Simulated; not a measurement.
# Single-point calculation, with input and output: GdOs2 (charge +6) (part 1 of 2)

- system: GdOs2 (12 atoms in the cell, total charge +6)
- method: DFT, r2SCAN, plane waves, PAW, spin-polarised

The structure was built on a prototype by a generator; it need not be a known phase. Some settings of this run were made unusual or wrong on purpose. Figures and captions count atoms from 1; the log counts them from 0 in places.

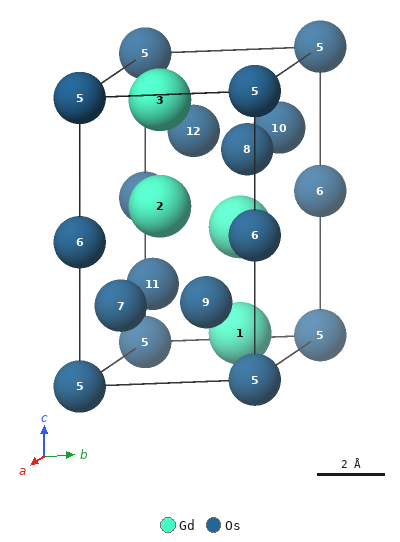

Figure 1. The input geometry (spheres-only view of the cell of the calculation, seen slightly off an axis; atoms are numbered from 1 in the order of the input). An atom can appear more than once, as a periodic image.

### Input file
```yaml
crystal:
  lattice:
    - [5.2889744826, -2.8e-09, 0.0]
    - [-2.6444872388, 4.5803862633, 0.0]
    - [0.0, 0.0, 8.9615789985]
  atoms:
    - { symbol: Gd, position: [0.3333333333, 0.6666666667, 0.0654999802], spin: 7.84 }
    - { symbol: Gd, position: [0.6666666667, 0.3333333333, 0.5654999802], spin: 7.84 }
    - { symbol: Gd, position: [0.6666666667, 0.3333333333, 0.9345000198], spin: 7.84 }
    - { symbol: Gd, position: [0.3333333333, 0.6666666667, 0.4345000198], spin: 7.84 }
    - { symbol: Os, position: [0.0, 0.0, 0.0], spin: -0.4 }
    - { symbol: Os, position: [0.0, 0.0, 0.5], spin: -0.4 }
    - { symbol: Os, position: [0.8295545449, 0.1704454551, 0.25], spin: -0.35 }
    - { symbol: Os, position: [0.6591090898, 0.8295545449, 0.75], spin: -0.35 }
    - { symbol: Os, position: [0.8295545449, 0.6591090898, 0.25], spin: -0.35 }
    - { symbol: Os, position: [0.1704454551, 0.8295545449, 0.75], spin: -0.35 }
    - { symbol: Os, position: [0.3408909102, 0.1704454551, 0.25], spin: -0.35 }
    - { symbol: Os, position: [0.1704454551, 0.3408909102, 0.75], spin: -0.35 }
basis:
  ecutwfc: 500
kpoints:
  mp_grid: { grid: [9, 9, 4] }
hamiltonian:
  xc: r2scan
scf:
  occupations: { method: gaussian, width: 0.05 }
  lower_state_search: "off"
  max_iter: 100
output:
  forces: true
  eigenvalues: true
  stress: true
magnetization:
  spin_polarized: true
total_charge: 6
```

Run on 8 threads of Arm Neoverse V2, 24 GiB of memory available, shared host.

Launch command:
```bash
dft run input.yaml --threads 8 --pin off --max-ram 14336MiB --backend cpu --events-out ev --progress --plain --runs-dir out
```

### The program's output
```
Engine: dft, aarch64-unknown-linux-gnu
Pseudopotentials: kind: paw
Pseudopotential: Gd, paw, valence charge 18, recommended cutoff 500 eV (meta_gga), Gd.paw
Pseudopotential: Os, paw, valence charge 16, recommended cutoff 500 eV (meta_gga), Os.paw
Functional definition: r2SCAN
  parameter k0 = 0.174
  parameter k1 = 0.065
  parameter a1 = 4.9479
  exchange = r2scan_x(k0 = k0, k1 = k1, a1 = a1)
  correlation = r2scan_c
Crystal: 12 atoms, lattice volume = 217.099 Å³
Basis set: ecut = 500 eV, 5517 PW (Γ), exchange–correlation on 160×160×288 points (64 copies of the dense FFT grid, shifted against one another)
Bands: 137, of which v1, the nominal top of the filled ones, is band 97 counted from 1 (96 counted from 0)
Symmetry: 24 space group operations
Space group: P63/mmc (ITA 194), of the structure as read, at distance tolerance 6.0e-5 Å
Magnetic group: BNS 194.263 (UNI 1493), of the structure as read, at distance tolerance 6.0e-5 Å
k-points: 36 of 324
Non-local potential: Gd, projectors of the file, l = 0: 3, l = 1: 2, l = 2: 2, l = 3: 3
Non-local potential: Os, projectors of the file, l = 0: 3, l = 1: 2, l = 2: 2, l = 3: 1
PAW form: soft (Blöchl's): semilocal exchange-correlation on the pseudo side does not see the compensation charge
PAW frozen core: Gd, regenerated for the run's functional (the file was generated under x = pbe(κ = 0.804, μ = 0.2195149727645171), c = pbe(β = 0.06672455060314922))
PAW frozen core: Os, regenerated for the run's functional (the file was generated under x = pbe(κ = 0.804, μ = 0.2195149727645171), c = pbe(β = 0.06672455060314922))
PAW one-centre angular grid: Gd, 2702 points (default); XC on 224 Gauss nodes
PAW one-centre angular grid: Os, 590 points (default); XC on 160 Gauss nodes
Initial density: superposition of atomic densities (chi_scale 0.1, normalization cell, long waves kept (reshape's long-wave potential 0.00 eV rms))
Starting moments: Σ|m| = 34.26 μB on 12 of 12 sites
Initial wavefunctions: pseudopotential atomic-orbital guess
Functional: x = r2scan, c = r2scan; τ floored in thin density (d = 2e-4 eV/Å³)
SCF iter   1: F=-127585.835960 eV  HF=-128682.877538 eV  |F-HF|=1.10e3  |Δ(HF+E_count)|=         —  Δρ=4.12e-1 (↑2.07e-1 ↓4.12e-1)  dr2=1.02e3  dr2_τ=5.46e0  dr2_m=3.58e1  M=11.673 μB ∫|m|=11.987 μB  β_m=0.30  ethr=3.10e-3  ⟨swp⟩=5.0  Hψ=30011  notcnv=0  defer=313
preconditioner: auto → Kerker (q_TF=auto, 2.678 Å⁻¹)  [metal: Δε(μ)=0.000 eV  Ē_g=8.923 eV  σ=0.050 eV  W_gap=0.00  n_scr=66 (ndim 8)  ℏωp=27.8 eV  f_vac=0.000  D(μ)=106.75/eV (n_scr^D=3068)]
spin=Collinear: Kerker preconditioning applied to the charge; magnetization (m = ρ↑ − ρ↓) channel mixes plain (no charge-response kernel on spin).
SCF iter   2: F=-125927.783027 eV  HF=-128934.132374 eV  |F-HF|=3.01e3  |Δ(HF+E_count)|=    2.51e2  Δρ=7.03e-1 (↑7.03e-1 ↓3.17e-1)  dr2=2.68e3  dr2_τ=1.83e1  dr2_m=8.79e1  M=1.861 μB ∫|m|=3.264 μB  β_m=0.30  ethr=3.10e-3  ⟨swp⟩=10.9  Hψ=29490  notcnv=0  defer=1748  κ⁻¹=1.0e0(r=1)
SCF iter   3: F=-128606.561513 eV  HF=-128666.768917 eV  |F-HF|=6.02e1  |Δ(HF+E_count)|=    2.67e2  Δρ=2.98e-1 (↑1.40e-1 ↓2.98e-1)  dr2=5.65e1  dr2_τ=9.13e0  dr2_m=9.43e1  M=24.252 μB ∫|m|=27.675 μB  β_m=1.00  ethr=3.10e-3  ⟨swp⟩=7.6  Hψ=31250  notcnv=0  defer=1571  κ⁻¹=2.0e-4(r=2)
SCF iter   4: F=-128680.769632 eV  HF=-128643.419203 eV  |F-HF|=3.74e1  |Δ(HF+E_count)|=    2.33e1  Δρ=9.20e-2 (↑4.73e-2 ↓9.20e-2)  dr2=4.02e0  dr2_τ=5.73e-1  dr2_m=9.14e0  M=26.769 μB ∫|m|=30.660 μB  β_m=1.00  ethr=3.10e-3  ⟨swp⟩=5.4  Hψ=25527  notcnv=0  defer=1474  κ⁻¹=1.9e-5(r=3)
SCF iter   5: F=-128684.334046 eV  HF=-128651.497599 eV  |F-HF|=3.28e1  |Δ(HF+E_count)|=    8.08e0  Δρ=2.75e-2 (↑1.40e-2 ↓2.75e-2)  dr2=2.68e0  dr2_τ=2.72e-2  dr2_m=1.30e-1  M=26.647 μB ∫|m|=30.973 μB  β_m=1.20  ethr=2.07e-3  ⟨swp⟩=3.7  Hψ=19542  notcnv=0  defer=1503
Mixer restart at iter 5: flushing history
spin-set hold released at iteration 5 (site moments contracting): the magnetisation degrees of freedom join the quasi-Newton model from the next iteration; the mixer history was flushed
SCF iter   6: F=-128688.279307 eV  HF=-128666.855502 eV  |F-HF|=2.14e1  |Δ(HF+E_count)|=    1.54e1  Δρ=1.10e-2 (↑9.64e-3 ↓1.10e-2)  dr2=4.91e-1  dr2_τ=2.29e-2  dr2_m=3.20e-3  M=26.439 μB ∫|m|=31.154 μB  β_m=1.20  ethr=1.38e-3  ⟨swp⟩=4.1  Hψ=18710  notcnv=0  defer=1500  κ⁻¹=1.0e0(r=1)
SCF iter   7: F=-128689.649677 eV  HF=-128681.620097 eV  |F-HF|=8.03e0  |Δ(HF+E_count)|=    1.48e1  Δρ=8.06e-3 (↑8.06e-3 ↓6.71e-3)  dr2=1.87e-1  dr2_τ=1.67e-2  dr2_m=1.53e-2  M=26.176 μB ∫|m|=31.333 μB  β_m=1.20  ethr=2.53e-4  ⟨swp⟩=4.8  Hψ=21527  notcnv=0  defer=1514  κ⁻¹=2.3e-2(r=2)
SCF iter   8: F=-128690.298864 eV  HF=-128689.571548 eV  |F-HF|=7.27e-1  |Δ(HF+E_count)|=    7.95e0  Δρ=4.63e-3 (↑4.63e-3 ↓4.12e-3)  dr2=8.27e-2  dr2_τ=5.39e-3  dr2_m=4.35e-3  M=25.895 μB ∫|m|=31.535 μB  β_m=1.20  ethr=9.62e-5  ⟨swp⟩=5.9  Hψ=24246  notcnv=0  defer=1525  κ⁻¹=1.3e-2(r=3)
SCF iter   9: F=-128690.271364 eV  HF=-128689.668719 eV  |F-HF|=6.03e-1  |Δ(HF+E_count)|=   9.72e-2  Δρ=1.80e-3 (↑1.38e-3 ↓1.80e-3)  dr2=2.93e-2  dr2_τ=1.42e-3  dr2_m=7.36e-4  M=25.674 μB ∫|m|=31.673 μB  β_m=1.20  ethr=4.26e-5  ⟨swp⟩=6.4  Hψ=25002  notcnv=0  defer=1523  κ⁻¹=2.1e-3(r=4)
SCF iter  10: F=-128690.350877 eV  HF=-128690.281468 eV  |F-HF|=6.94e-2  |Δ(HF+E_count)|=   6.13e-1  Δρ=9.89e-4 (↑9.55e-4 ↓9.89e-4)  dr2=1.18e-2  dr2_τ=2.08e-4  dr2_m=4.93e-5  M=25.773 μB ∫|m|=31.600 μB  β_m=1.20  ethr=1.51e-5  ⟨swp⟩=4.3  Hψ=17699  notcnv=0  defer=1514  κ⁻¹=1.5e-3(r=5)
SCF iter  11: F=-128690.364854 eV  HF=-128690.369518 eV  |F-HF|=4.66e-3  |Δ(HF+E_count)|=   8.80e-2  Δρ=5.79e-4 (↑5.79e-4 ↓5.63e-4)  dr2=1.67e-3  dr2_τ=3.86e-5  dr2_m=6.64e-5  M=25.821 μB ∫|m|=31.578 μB  β_m=1.20  ethr=6.09e-6  ⟨swp⟩=4.1  Hψ=16981  notcnv=0  defer=1509  κ⁻¹=5.2e-4(r=6)
SCF iter  12: F=-128690.363885 eV  HF=-128690.361475 eV  |F-HF|=2.41e-3  |Δ(HF+E_count)|=   8.04e-3  Δρ=4.60e-4 (↑4.60e-4 ↓4.33e-4)  dr2=9.07e-4  dr2_τ=2.30e-5  dr2_m=2.05e-5  M=25.824 μB ∫|m|=31.590 μB  β_m=1.20  ethr=8.62e-7  ⟨swp⟩=2.6  Hψ=15915  notcnv=0  defer=1498  κ⁻¹=1.2e-4(r=7)
SCF iter  13: F=-128690.365552 eV  HF=-128690.365454 eV  |F-HF|=9.78e-5  |Δ(HF+E_count)|=   3.98e-3  Δρ=2.42e-4 (↑2.42e-4 ↓1.99e-4)  dr2=2.01e-4  dr2_τ=2.04e-6  dr2_m=6.57e-6  M=25.798 μB ∫|m|=31.618 μB  β_m=1.20  ethr=4.68e-7  ⟨swp⟩=2.7  Hψ=15523  notcnv=0  defer=1499  κ⁻¹=1.9e-5(r=8)
SCF iter  14: F=-128690.365659 eV  HF=-128690.365739 eV  |F-HF|=8.02e-5  |Δ(HF+E_count)|=   2.85e-4  Δρ=1.33e-4 (↑1.33e-4 ↓1.02e-4)  dr2=6.62e-5  dr2_τ=1.03e-6  dr2_m=2.18e-6  M=25.791 μB ∫|m|=31.618 μB  β_m=1.20  ethr=1.04e-7  ⟨swp⟩=2.4  Hψ=14863  notcnv=0  defer=1499  κ⁻¹=6.5e-5(r=8)
SCF iter  15: F=-128690.365962 eV  HF=-128690.365983 eV  |F-HF|=2.09e-5  |Δ(HF+E_count)|=   2.44e-4  Δρ=4.47e-5 (↑4.47e-5 ↓4.03e-5)  dr2=9.59e-6  dr2_τ=3.88e-7  dr2_m=3.80e-7  M=25.791 μB ∫|m|=31.616 μB  β_m=1.20  ethr=3.41e-8  ⟨swp⟩=2.0  Hψ=15924  notcnv=0  defer=1498  κ⁻¹=4.6e-5(r=8)
SCF iter  16: F=-128690.365972 eV  HF=-128690.365966 eV  |F-HF|=5.46e-6  |Δ(HF+E_count)|=   1.69e-5  Δρ=1.98e-5 (↑1.98e-5 ↓1.83e-5)  dr2=1.62e-6  dr2_τ=8.05e-8  dr2_m=1.57e-7  M=25.792 μB ∫|m|=31.617 μB  β_m=1.20  ethr=4.94e-9  ⟨swp⟩=2.2  Hψ=15127  notcnv=0  defer=1498  κ⁻¹=1.2e-5(r=8)
SCF iter  17: F=-128690.365974 eV  HF=-128690.365971 eV  |F-HF|=3.43e-6  |Δ(HF+E_count)|=   4.30e-6  Δρ=1.29e-5 (↑1.18e-5 ↓1.29e-5)  dr2=6.96e-7  dr2_τ=2.85e-8  dr2_m=2.22e-8  M=25.792 μB ∫|m|=31.617 μB  β_m=1.20  ethr=8.34e-10  ⟨swp⟩=2.4  Hψ=15758  notcnv=0  defer=1498  κ⁻¹=1.2e-5(r=8)
SCF iter  18: F=-128690.365974 eV  HF=-128690.365972 eV  |F-HF|=1.95e-6  |Δ(HF+E_count)|=   1.73e-6  Δρ=7.44e-6 (↑7.44e-6 ↓6.74e-6)  dr2=2.50e-7  dr2_τ=6.31e-9  dr2_m=8.19e-9  M=25.792 μB ∫|m|=31.617 μB  β_m=1.20  ethr=3.59e-10  ⟨swp⟩=2.2  Hψ=15144  notcnv=0  defer=1498  κ⁻¹=5.5e-6(r=8)
SCF iter  19: F=-128690.365974 eV  HF=-128690.365974 eV  |F-HF|=4.08e-7  |Δ(HF+E_count)|=   1.63e-6  Δρ=4.51e-6 (↑4.51e-6 ↓3.35e-6)  dr2=7.09e-8  dr2_τ=1.57e-9  dr2_m=7.22e-9  M=25.792 μB ∫|m|=31.616 μB  β_m=1.20  ethr=5.15e-11  ⟨swp⟩=14.0  Hψ=55163  notcnv=0  κ⁻¹=2.6e-5(r=8)
SCF iter  20: F=-128690.365975 eV  HF=-128690.365974 eV  |F-HF|=5.31e-8  |Δ(HF+E_count)|=   4.56e-7  Δρ=1.74e-6 (↑1.70e-6 ↓1.74e-6)  dr2=9.45e-9  dr2_τ=6.05e-10  dr2_m=1.23e-9  M=25.793 μB ∫|m|=31.616 μB  ethr=3.65e-11  ⟨swp⟩=4.5  Hψ=32926  notcnv=0
SCF 1 converged in 20 iterations: F = -128690.365975 eV  dr2 = 9.45e-9
  greatest PAW one-centre occupation: 1.000 electrons in one spin orbital (limit 2), on the Os atom at site 10 (counted from 0), in its partial waves of l = 0
```

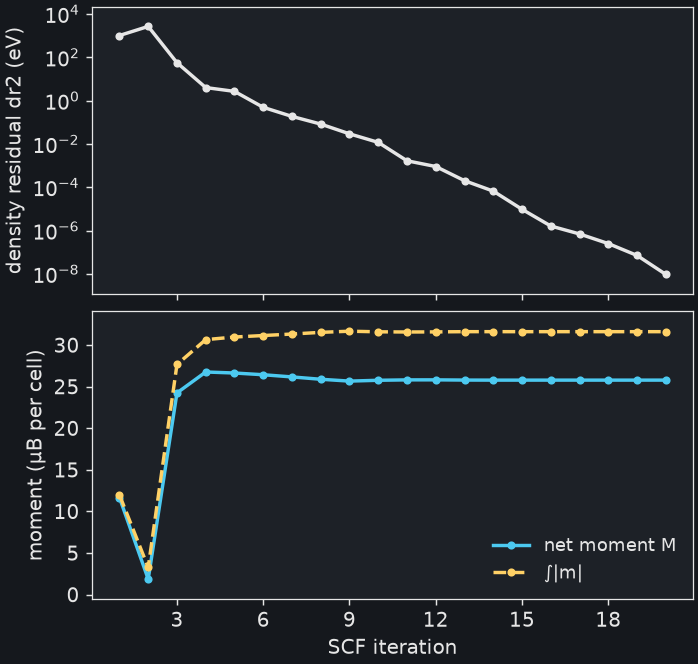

Figure 2. Convergence of the self-consistent field: density residual dr2 and magnetic moment against the SCF iteration. The residual comes down, with one marked jump up, by a factor of about 2.5, at step 2. The net moment goes from 11.7 to 25.8 μB per cell, with excursions between 1.9 and 26.8 on the way.

```
this state was not tested for a lower state beside it, because the mixer in use, unlike msr1, does not test its closes by its own steps (another_mixer; see scf.mixing.algorithm and scf.lower_state_search)
SCF converged after 20 iterations
Magnetization: 25.7926 μB (109.8963 up, 84.1037 down)
Absolute magnetization: 31.6170 μB (∫|ρ↑−ρ↓|, with the PAW one-centre terms)
Spin contamination: 2.4285 ħ² per cell (⟨S²⟩ above its minimum at these occupations)
Per-site moments (μB) at R_I (Å): [(7.054096587903413, 1.282667165272107), (7.054096587903418, 1.2826671652721071), (7.0540965879034125, 1.2826671652721071), (7.054096587903422, 1.282667165272107), (-0.47039923564555547, 1.1264631235905114), (-0.4703992356455531, 1.1264631235905112), (-0.289875831249044, 1.0661184164825193), (-0.28987583124904265, 1.0661184164825195), (-0.2898758312490424, 1.0661184164825195), (-0.28987583124904376, 1.0661184164825195), (-0.2898758312490437, 1.0661184164825193), (-0.2898758312490427, 1.0661184164825195)]
Free energy (F): -128690.365975 eV
Harris-Foulkes:  -128690.365974 eV  (|F-HF|=5.31e-8)
Internal energy: -128690.352349 eV  (E = F + TS)
E sigma→0 (E₀):  -128690.359162 eV
Entropy (-TS):   -0.013626 eV (-1.135 meV/atom)
Fermi energy:    19.947147 eV
```

Run time: the run behind this (12 atoms in its input) needed 83 s of wall time on 8 threads of Arm Neoverse V2. The machine was shared, and the program was a development build.
